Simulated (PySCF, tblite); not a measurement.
# C₄H₁₀FGeN: geometry, infrared bands and NMR shifts

What infrared bands and NMR shifts should C₄H₁₀FGeN (`C=CC[NH][Ge@H]([CH3])[F]`) show?

Programs: tblite 0.8.0 and PySCF 2.14.0, with density-fitted response routines of our own. Each step states its level of theory. These are calculated values for one molecule in the gas phase, unless marked as measured. Atoms count from 0, in the outputs and in this text.

## (1) The starting structure

17 atoms, charge 0, multiplicity 1; geometry from: force field or distance geometry start.

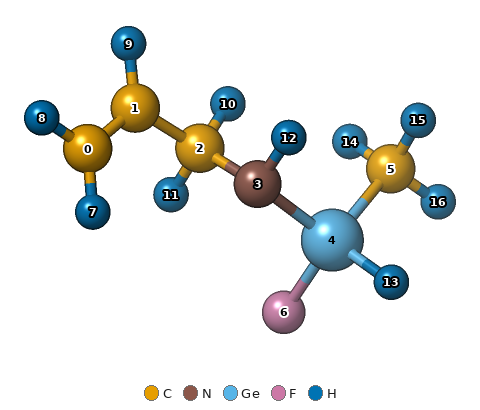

As it starts; carbon amber, nitrogen brown, germanium blue, fluorine pink, hydrogen blue, atoms numbered; sticks join atoms by distance.

## (2) Optimising the geometry with GFN2-xTB

What the job is given:

```
{"job": {"kind": "relax", "xc": "GFN2-xTB", "basis": "xTB"}, "charge": 0, "multiplicity": 1}
C     -3.095000     0.012100     0.426700
C     -2.023800     0.711500     0.777200
C     -0.709200     0.562400     0.052500
N     -0.197000    -0.784000     0.199400
Ge     1.355300    -0.985000    -0.813700
C      2.744400     0.204900    -0.166800
F      1.008500    -0.608700    -2.505700
H     -3.065800    -0.673000    -0.403800
H     -4.028500     0.137900     0.973600
H     -2.086800     1.398600     1.625300
H      0.002800     1.305100     0.453100
H     -0.896400     0.787600    -1.024700
H      0.085400    -0.915700     1.216400
H      1.859600    -2.447400    -0.717800
H      2.433900     1.268700    -0.305800
H      2.917200     0.014100     0.927100
H      3.688500     0.023000    -0.723000
```

Started as:

```sh
> OMP_NUM_THREADS=1 python probes_run.py task.json out
```

The driver reads the jobs from task.json and runs them one after another.

Log:

```text
step      E/eV     max force
  0    -632.22965    1.572
  1    -632.34906    0.653
  2    -632.38853    0.665
  3    -632.41185    0.465
  4    -632.43908    0.381
  5    -632.46354    0.352
  6    -632.47924    0.547
  7    -632.49983    0.520
  8    -632.51358    0.325
  9    -632.52588    0.259
 10    -632.53444    0.218
 11    -632.54117    0.237
 12    -632.54676    0.192
 13    -632.55155    0.186
 14    -632.55559    0.158
 15    -632.55884    0.130
 16    -632.56134    0.136
 17    -632.56381    0.184
 18    -632.56683    0.184
 19    -632.57026    0.152
 20    -632.57388    0.156
 21    -632.57745    0.138
 22    -632.58085    0.168
 23    -632.58391    0.161
 24    -632.58618    0.119
 25    -632.58754    0.096
 26    -632.58848    0.099
 27    -632.58930    0.087
 28    -632.59011    0.083
 29    -632.59090    0.098
 30    -632.59178    0.087
 31    -632.59296    0.100
 32    -632.59454    0.114
 33    -632.59584    0.088
 34    -632.59696    0.076
 35    -632.59798    0.078
 36    -632.59913    0.109
 37    -632.60036    0.105
 38    -632.60147    0.083
 39    -632.60235    0.063
 40    -632.60303    0.083
 41    -632.60357    0.085
 42    -632.60405    0.059
 43    -632.60458    0.061
 44    -632.60520    0.074
 45    -632.60587    0.089
 46    -632.60643    0.082
 47    -632.60683    0.066
 48    -632.60720    0.061
 49    -632.60758    0.058
 50    -632.60797    0.056
 51    -632.60837    0.044
 52    -632.60878    0.074
 53    -632.60925    0.059
 54    -632.60979    0.084
 55    -632.61031    0.081
 56    -632.61081    0.062
 57    -632.61148    0.091
 58    -632.61257    0.140
 59    -632.61400    0.157
 60    -632.61533    0.109
 61    -632.61629    0.078
 62    -632.61709    0.080
 63    -632.61815    0.144
 64    -632.61980    0.189
 65    -632.62179    0.166
 66    -632.62357    0.105
 67    -632.62470    0.141
 68    -632.62647    0.114
 69    -632.62827    0.108
 70    -632.63105    0.081
 71    -632.63230    0.091
 72    -632.63355    0.089
 73    -632.63503    0.111
 74    -632.63699    0.130
 75    -632.63908    0.132
 76    -632.64189    0.111
 77    -632.64415    0.103
 78    -632.64650    0.114
 79    -632.64836    0.110
 80    -632.65004    0.095
 81    -632.65159    0.098
 82    -632.65267    0.192
 83    -632.65455    0.132
 84    -632.65622    0.101
 85    -632.65928    0.089
 86    -632.66107    0.116
 87    -632.66365    0.144
 88    -632.66595    0.111
 89    -632.66853    0.124
 90    -632.67113    0.147
 91    -632.67260    0.162
 92    -632.67226    0.232
 93    -632.67690    0.200
 94    -632.67831    0.127
 95    -632.67995    0.102
 96    -632.68169    0.083
 97    -632.68262    0.108
 98    -632.68413    0.102
 99    -632.68671    0.134
100    -632.68965    0.244
101    -632.68908    0.309
102    -632.69486    0.135
103    -632.69492    0.454
104    -632.69826    0.098
105    -632.69939    0.133
106    -632.70080    0.132
107    -632.70333    0.137
108    -632.70601    0.141
109    -632.70910    0.163
110    -632.71179    0.201
111    -632.71211    0.169
112    -632.71471    0.124
113    -632.71569    0.101
114    -632.71768    0.105
115    -632.71955    0.116
116    -632.72091    0.093
117    -632.72210    0.082
118    -632.72302    0.071
119    -632.72378    0.055
120    -632.72436    0.039
121    -632.72473    0.044
122    -632.72501    0.043
123    -632.72526    0.040
124    -632.72547    0.025
125    -632.72562    0.031
126    -632.72574    0.038
127    -632.72587    0.031
128    -632.72605    0.028
129    -632.72635    0.040
130    -632.72666    0.045
131    -632.72697    0.041
132    -632.72724    0.044
133    -632.72752    0.039
134    -632.72790    0.062
135    -632.72850    0.080
136    -632.72936    0.076
137    -632.73026    0.076
138    -632.73106    0.081
139    -632.73190    0.105
140    -632.73304    0.118
141    -632.73491    0.126
142    -632.73709    0.111
143    -632.73867    0.123
144    -632.73964    0.137
145    -632.74056    0.093
146    -632.74146    0.062
147    -632.74312    0.101
148    -632.74510    0.097
149    -632.74646    0.098
150    -632.74798    0.083
151    -632.74915    0.070
152    -632.74989    0.110
153    -632.75055    0.048
154    -632.75102    0.047
155    -632.75158    0.058
156    -632.75233    0.069
157    -632.75349    0.078
158    -632.75492    0.121
159    -632.75713    0.137
160    -632.75825    0.201
161    -632.76201    0.158
162    -632.76417    0.143
163    -632.76556    0.089
164    -632.76652    0.070
165    -632.76703    0.059
166    -632.76743    0.045
167    -632.76771    0.037
168    -632.76798    0.042
169    -632.76822    0.040
170    -632.76846    0.046
171    -632.76862    0.032
172    -632.76881    0.036
173    -632.76895    0.030
174    -632.76905    0.023
175    -632.76913    0.019
176    -632.76922    0.022
177    -632.76929    0.023
178    -632.76934    0.018
179    -632.76938    0.020
180    -632.76943    0.023
181    -632.76953    0.027
182    -632.76973    0.046
183    -632.77012    0.068
184    -632.77072    0.092
185    -632.77146    0.108
186    -632.77253    0.116
187    -632.77369    0.096
188    -632.77468    0.105
189    -632.77519    0.102
190    -632.77583    0.189
191    -632.77728    0.058
192    -632.77815    0.056
193    -632.77885    0.260
194    -632.78038    0.087
195    -632.78106    0.056
196    -632.78131    0.156
197    -632.78189    0.058
198    -632.78223    0.041
199    -632.78301    0.060
200    -632.78329    0.054
201    -632.78361    0.049
202    -632.78375    0.045
203    -632.78385    0.027
204    -632.78393    0.021
205    -632.78403    0.025
206    -632.78413    0.029
207    -632.78427    0.034
208    -632.78443    0.029
209    -632.78460    0.028
210    -632.78475    0.030
211    -632.78486    0.029
212    -632.78492    0.024
213    -632.78497    0.040
214    -632.78502    0.011
215    -632.78504    0.006
```

Along the way: (not every step is listed)

```
step  energy from step 0 (eV)  largest force (eV/Å)
   0                   0.0000                1.5724
   1                  -0.1194                0.6529
   2                  -0.1589                0.6647
   3                  -0.1822                0.4647
   4                  -0.2094                0.3815
   5                  -0.2339                0.3522
   6                  -0.2496                0.5469
   7                  -0.2702                0.5197
   8                  -0.2839                0.3253
  28                  -0.3605                0.0835
  48                  -0.3776                0.0609
  68                  -0.3968                0.1142
  88                  -0.4363                0.1107
 108                  -0.4764                0.1409
 128                  -0.4964                0.0282
 148                  -0.5154                0.0973
 168                  -0.5383                0.0421
 188                  -0.5450                0.1046
 208                  -0.5548                0.0295
 210                  -0.5551                0.0304
 211                  -0.5552                0.0287
 212                  -0.5553                0.0238
 213                  -0.5553                0.0400
 214                  -0.5554                0.0114
 215                  -0.5554                0.0062
```

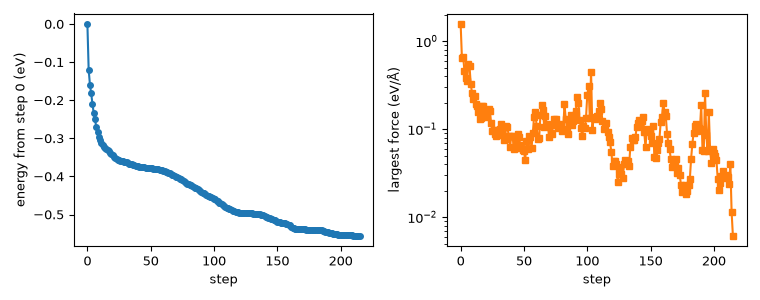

Energy and force, step by step.

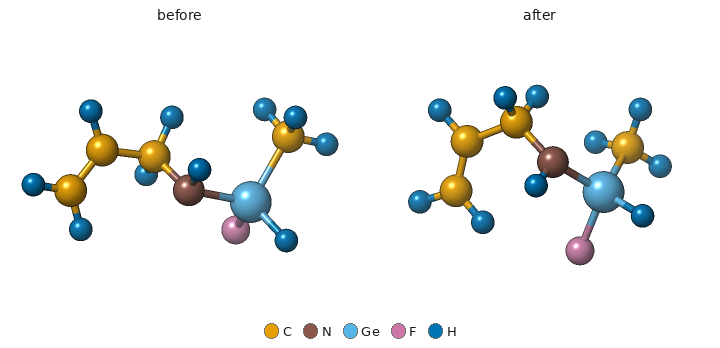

Before and after, at one scale.

Distances of close pairs at the start and the end, largest changes first:

```
   bond  before (Å)  after (Å)  change (Å)
 N3–Ge4       1.865      1.805      -0.059
 N3–H12       1.064      1.011      -0.053
Ge4–H13       1.550      1.507      -0.043
 C5–H15       1.124      1.085      -0.038
 C5–H14       1.117      1.087      -0.030
 Ge4–C5       1.940      1.967      +0.027
 C5–H16       1.111      1.086      -0.025
 Ge4–F6       1.768      1.790      +0.022
```

The final coordinates are the input of the step that follows.

## (3) Vibrational analysis with GFN2-xTB

What the job is given:

```
{"job": {"kind": "ir", "xc": "GFN2-xTB", "basis": "xTB"}, "charge": 0, "multiplicity": 1}
C     -2.334921     0.162862    -0.449091
C     -1.771320     0.934758     0.459349
C     -0.529730     0.604756     1.240034
N      0.032393    -0.714800     1.032616
Ge     1.195320    -1.168994    -0.271506
C      2.274205     0.340205    -0.925827
F      0.325830    -1.777672    -1.712378
H     -1.925971    -0.798170    -0.717293
H     -3.225932     0.461110    -0.974208
H     -2.194912     1.899710     0.708489
H     -0.751370     0.726621     2.309969
H      0.241600     1.341317     0.987917
H     -0.626217    -1.431996     1.304562
H      1.858108    -2.448263     0.169002
H      1.625263     1.061695    -1.416405
H      2.794259     0.827080    -0.107007
H      3.006397    -0.008189    -1.648134
```

Log:

```text
mode    cm-1     km/mol
  1      26.5      2.10
  2      73.3      0.79
  3     101.0      0.08
  4     110.8      1.31
  5     144.1      2.70
  6     159.7     11.13
  7     164.8     20.08
  8     267.0     10.02
  9     295.8     10.90
 10     424.4     70.67
 11     453.5    149.46
 12     509.5     16.38
 13     561.6     13.17
 14     575.7     13.45
 15     611.8    137.45
 16     656.8     42.67
 17     671.0     97.45
 18     777.7     78.48
 19     793.6    102.80
 20     897.2     11.03
 21     924.4      1.33
 22     960.4      6.71
 23    1014.1     29.66
 24    1020.8     23.63
 25    1143.8     63.20
 26    1166.7     14.14
 27    1280.4      3.29
 28    1304.1      3.90
 29    1307.3      7.68
 30    1344.3     36.10
 31    1408.2      0.45
 32    1440.4      1.29
 33    1446.5      3.34
 34    1456.5      2.88
 35    1719.7     10.43
 36    1927.6    396.09
 37    2871.3     63.80
 38    2921.2     39.84
 39    3012.8     13.06
 40    3030.5      7.82
 41    3034.4     17.27
 42    3045.7     46.76
 43    3097.4     10.95
 44    3126.0     45.24
 45    3402.9      1.26
```

The strongest bands and the atoms that carry them (share of the mass-weighted mode):

```
cm⁻¹  km/mol                                  atoms
 424    70.7                      F6 73 %, Ge4 16 %
 454   149.5                      H12 51 %, N3 24 %
 612   137.4                               H13 65 %
 671    97.5            N3 27 %, H13 21 %, H12 15 %
 778    78.5  H15 47 %, H16 18 %, C5 17 %, H14 12 %
 794   102.8            H14 36 %, H16 31 %, C5 16 %
1928   396.1                               H13 99 %
2871    63.8                               H10 88 %
```

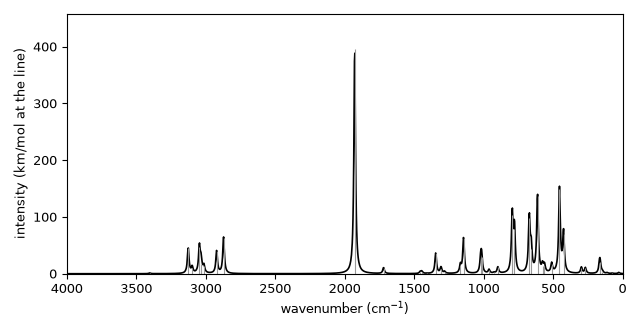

The infrared spectrum from these modes, unscaled. Lines are broadened to a width of 14 cm⁻¹ (Lorentzian).

## (4) Nuclear shieldings: PBE0/pcSseg-1

The job, as its differences from that of step 3:

```diff
@@ -1,2 +1,2 @@
-{"job": {"kind": "ir", "xc": "GFN2-xTB", "basis": "xTB"}, "charge": 0, "multiplicity": 1}
+{"job": {"kind": "nmr", "xc": "PBE0", "basis": "pcSseg-1"}, "charge": 0, "multiplicity": 1}
 C     -2.334921     0.162862    -0.449091
```

With the program's defaults for keys left out, this is: GIAO PBE0/pcSseg-1 NMR shielding, non-relativistic, gas phase.

Log:

```text
coarse grid: 63280 points
cycle   1  E = -2389.0538459153  dE = -1.234e-01  |g| = 1.130e+00  |ddm| = 3.706e+00
cycle   2  E = -2388.8868310334  dE =  1.670e-01  |g| = 1.525e+00  |ddm| = 1.573e+00
cycle   3  E = -2389.1948934409  dE = -3.081e-01  |g| = 2.232e-01  |ddm| = 1.065e+00
cycle   4  E = -2389.2017969754  dE = -6.904e-03  |g| = 7.281e-02  |ddm| = 1.714e-01
cycle   5  E = -2389.2025614758  dE = -7.645e-04  |g| = 1.565e-02  |ddm| = 5.436e-02
cycle   6  E = -2389.2026106828  dE = -4.921e-05  |g| = 5.104e-03  |ddm| = 1.518e-02
cycle   7  E = -2389.2026161610  dE = -5.478e-06  |g| = 9.506e-04  |ddm| = 4.914e-03
final grid: 134192 points
cycle   8  E = -2389.2026596821  dE =  3.508e-08  |g| = 1.234e-03  |ddm| = 2.236e-03
cycle   9  E = -2389.2026593278  dE =  3.544e-07  |g| = 1.749e-03  |ddm| = 2.381e-03
cycle  10  E = -2389.2026600484  dE = -7.206e-07  |g| = 1.588e-04  |ddm| = 1.365e-03
cycle  11  E = -2389.2026600544  dE = -6.074e-09  |g| = 3.079e-05  |ddm| = 1.399e-04
cycle  12  E = -2389.2026600546  dE = -1.774e-10  |g| = 6.259e-06  |ddm| = 2.579e-05
converged SCF energy = -2389.2026600546

GIAO shielding tensors (ppm)
atom      isotropic    diamagn.    paramagn.     s11        s22        s33       span
  0 C       66.292     256.494    -190.202    -48.801     67.689    179.988    228.788
  1 C       39.417     258.883    -219.466    -79.526     47.138    150.638    230.164
  2 C      135.015     244.199    -109.184    114.653    132.736    157.656     43.003
  3 N      212.402     328.370    -115.968    180.807    205.914    250.485     69.678
  4 Ge    1262.400    2755.567   -1493.166   1173.956   1283.372   1329.874    155.918
  5 C      189.678     253.710     -64.032    179.160    191.631    198.243     19.083
  6 F      335.945     479.853    -143.908    260.526    356.561    390.748    130.222
  7 H       25.625      33.847      -8.222     21.808     25.080     29.987      8.179
  8 H       26.063      29.257      -3.194     23.977     25.340     28.872      4.895
  9 H       25.500      30.879      -5.378     23.979     25.232     27.289      3.310
 10 H       27.769      29.334      -1.565     21.590     26.847     34.871     13.280
 11 H       28.155      32.529      -4.375     22.985     28.940     32.539      9.554
 12 H       30.568      34.676      -4.108     22.850     28.101     40.752     17.903
 13 H       26.082      28.240      -2.158     19.146     20.800     38.298     19.152
 14 H       30.912      32.756      -1.845     25.630     29.360     37.745     12.114
 15 H       31.396      30.457       0.938     26.042     28.522     39.624     13.582
 16 H       30.948      27.909       3.039     25.903     27.606     39.335     13.431
```

Wall time 60 s (1 thread of Arm Neoverse N1, shared host); peak memory 0.99 GiB.

The references, computed at this level on geometries of the same kind, shield at (ppm): ¹H TMS 31.72, ¹³C TMS 186.9, ¹⁹F CFCl3 170.9, ¹⁵N NH3 267.7, ⁷³Ge GeMe4 1331. Their shielding less the atom's gives the shift. The references are single molecules in the gas phase, so shifts against H2O, NH3, PH3, H3PO4 or CFCl3 are not on the usual liquid scales and can be off by tens of ppm. Atoms listed in one row are averaged.

```
        atoms                                 environment  σ (ppm)  δ (ppm)
           C1                                   alkene CH     39.4    147.5
           C0                        terminal =CH2 carbon     66.3    120.6
           C2                 allylic sp3 CH2 bonded to N    135.0     51.9
           C5                  methyl carbon bonded to Ge    189.7     -2.8
           H9                    hydrogen on an alkene CH    25.50     6.22
           H7          hydrogen on a terminal =CH2 carbon    25.62     6.09
           H8          hydrogen on a terminal =CH2 carbon    26.06     5.65
          H13   hydrogen on a germanium bonded to C, F, N    26.08     5.64
          H10  hydrogen on an allylic sp3 CH2 bonded to N    27.77     3.95
          H11  hydrogen on an allylic sp3 CH2 bonded to N    28.15     3.56
          H12      hydrogen on a nitrogen bonded to C, Ge    30.57     1.15
H14, H15, H16    hydrogen on a methyl carbon bonded to Ge    31.09     0.63
           N3                 nitrogen bonded to C, Ge, H    212.4     55.3
          Ge4              germanium bonded to C, F, N, H     1262       69
           F6                       fluorine bonded to Ge    335.9   -165.0
```

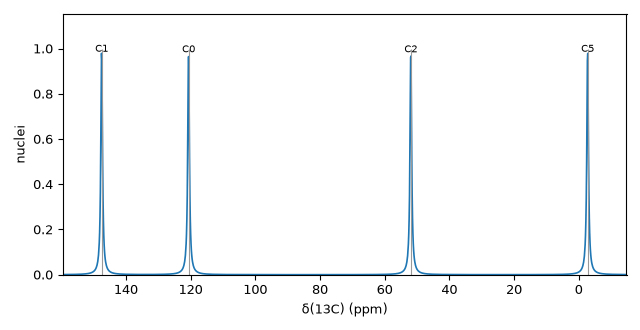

¹³C lines at the computed shifts, without couplings. Lines are broadened to a width of 0.60 ppm (Lorentzian).

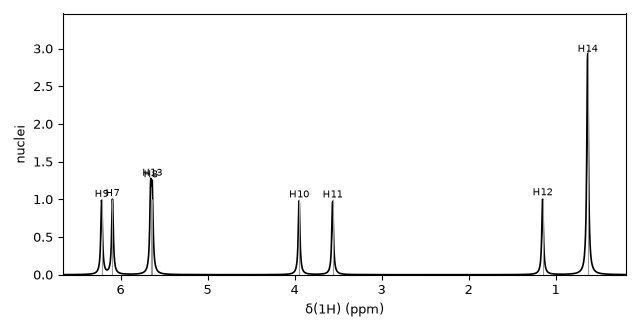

¹H lines at the computed shifts, without couplings. Lines are broadened to a width of 0.02 ppm (Lorentzian).

Charges from the same density, by scheme (e):

```
atoms  Mulliken    IAO  Hirshfeld  ESP fit
   C0     -0.15  -0.32      -0.11    -0.40
   C1     -0.29  -0.16      -0.05    -0.14
   C2      0.06  -0.15      -0.02     0.22
   N3     -0.76  -0.64      -0.24    -0.92
  Ge4      1.02   1.14       0.50     0.99
   C5     -0.58  -0.70      -0.19    -0.76
   F6     -0.52  -0.56      -0.29    -0.43
```

Hirshfeld charges:

C0 -0.11; C1 -0.05; C2 -0.02; N3 -0.24; Ge4 0.50; C5 -0.19; F6 -0.29; H7 0.03; H8 0.05; H9 0.04; H10 0.04; H11 0.04; H12 0.11; H13 -0.07; H14 0.05; H15 0.05; H16 0.05

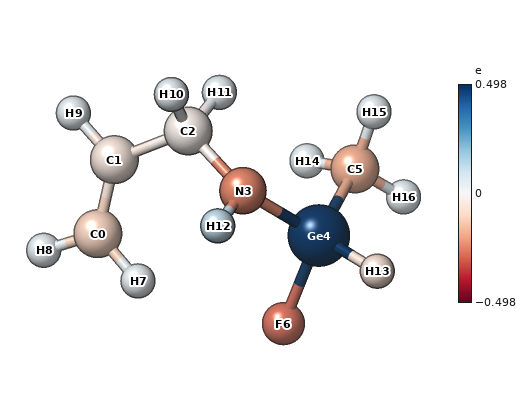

Hirshfeld charges, as colours on the atoms.

Mayer bond orders: C0–C1 2.00, C1–C2 1.01, C2–N3 0.98, N3–Ge4 0.93, Ge4–C5 1.00, Ge4–F6 0.75.

## (5) Summary of results

| quantity | value |
| --- | --- |
| strongest single infrared mode (GFN2-xTB) | 1928 cm⁻¹, 396 km/mol |
| zero-point energy (GFN2-xTB) | 81.0 kcal/mol |
| ¹³C shifts against TMS (PBE0/pcSseg-1) | 147.5, 120.6, 51.9, -2.8 ppm |
| ¹H shifts against TMS (PBE0/pcSseg-1, means over atoms taken as alike) | 6.22, 6.09, 5.65, 5.64, 3.95, 3.56, 1.15, 0.63 ppm |
| ¹⁵N shifts against NH3 (PBE0/pcSseg-1) | 55.3 ppm |
| ⁷³Ge shifts against GeMe4 (PBE0/pcSseg-1) | 69 ppm |
| ¹⁹F shifts against CFCl3 (PBE0/pcSseg-1) | -165.0 ppm |

The optimisation took 215 steps and gained 0.555 eV; among the close pairs (by a distance rule), N3–Ge4 changed most, from 1.865 to 1.805 Å. No mode is imaginary among the 45: a minimum at this level. The strongest single mode, at 1928 cm⁻¹, moves mainly H13. Unscaled tight-binding wavenumbers are off by several per cent, some by more. Its intensities can rank the bands wrongly. C1 (alkene CH) lies farthest downfield among carbon, at 147.5 ppm; as expected for a trigonal carbon in a double bond. The most deshielded hydrogen is H9 (hydrogen on an alkene CH), at 6.22 ppm: a vinylic proton, deshielded by the sp2 carbon and the C=C anisotropy. Spin-orbit coupling is left out, which matters for shieldings and couplings at and beside the heavy atoms.
